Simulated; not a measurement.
# Nb3CdB: a trial structure relaxed

The task: take a trial cell of Nb3CdB to zero force and stress.

Method: DFT PBE, scalar-relativistic, plane waves, PAW.

## (1) The structure to begin with

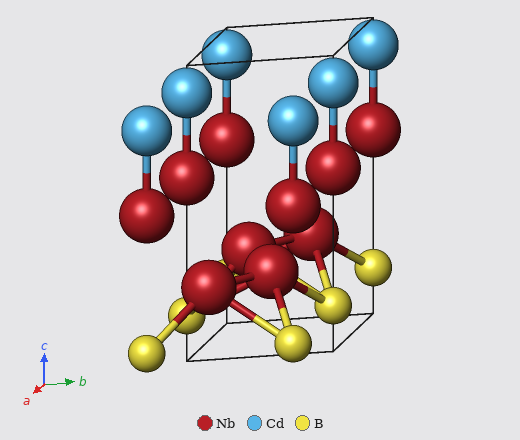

Start, viewed slightly off an axis; niobium red, cadmium blue, boron yellow. 2×1×1 cells are drawn. Atoms on the faces are drawn again on the opposite ones.

Coordinates:

```xyz
5
Lattice="3.5336 0.0000 0.0000 -1.7668 3.0602 0.0000 0.0000 0.0000 7.1538" Properties=species:S:1:pos:R:3 pbc="T T T"
Nb    0.0000    2.0401    2.3223
Nb    1.7668    1.0201    2.3223
Nb    0.0000    0.0000    4.4420
Cd    0.0000    0.0000    6.4944
B     0.0000    0.0000    1.1084
```

Recipe of the guess: random cell by space group and Wyckoff sites (P6mm, No. 183). Lengths come from tabulated atomic sizes and are only a guess.

## (2) The guess as it stands, on a coarse mesh

input.yaml

```yaml
crystal:
  lattice:
    - [3.5336189, 0.0, 0.0]
    - [-1.76680945, 3.06020373, 0.0]
    - [0.0, 0.0, 7.15384237]
  atoms:
    - { symbol: Nb, position: [0.33333333, 0.66666667, 0.32461939] }
    - { symbol: Nb, position: [0.66666667, 0.33333333, 0.32461939] }
    - { symbol: Nb, position: [0.0, 0.0, 0.62092817] }
    - { symbol: Cd, position: [0.0, 0.0, 0.9078173] }
    - { symbol: B, position: [0.0, 0.0, 0.15494354] }
basis:
  ecutwfc: 420
kpoints:
  mp_grid: { grid: [6, 6, 4] }
hamiltonian:
  xc: pbe
scf:
  occupations: { method: gaussian, width: 0.1 }
  lower_state_search: "off"
output:
  forces: true
  stress: true
  eigenvalues: true
```

On the command line:

```
$ dft run input.yaml --threads 1 --pin off --max-ram 2560MiB --backend cpu --events-out ev --progress --plain --runs-dir out
```

The program printed (excerpt; [...] marks lines left out):

```text
[...]
SCF converged after 8 iterations
Free energy (F): -22050.052537 eV
[...]
E sigma→0 (E₀):  -22050.043187 eV
Entropy (-TS):   -0.018701 eV (-3.740 meV/atom)
Fermi energy:    17.530174 eV
[...]
--- Forces (eV/Å), atoms counted from 1 ---
  atom   1  Nb    -0.00000000     0.00000000     0.03885044
  atom   2  Nb    -0.00000000    -0.00000000     0.03885044
  atom   3  Nb     0.00000000     0.00000000   -15.20544532
  atom   4  Cd     0.00000000     0.00000000     5.69844578
  atom   5  B      0.00000000    -0.00000000     9.42924643
[...]
--- Stress (GPa, compression-positive) ---
       76.875170       0.000000      -0.000000
        0.000000      76.875170      -0.000000
        0.000000      -0.000000     110.349865
  P = ⅓ Tr σ = 88.0334 GPa (880.334 kbar)
--- Band table (eV; the first three rows and the last of 21) ---
[...]
```

It took 5.3 s on 1 thread of Arm Neoverse V1, shared host; peak memory 0.33 GiB.

The probe gives pressure 88.0 GPa, largest force 15.21 eV/Å, gap on this mesh none (metal). A guess like this is first relaxed loosely on the coarse mesh.

(Part 1 of 4 ends here.)
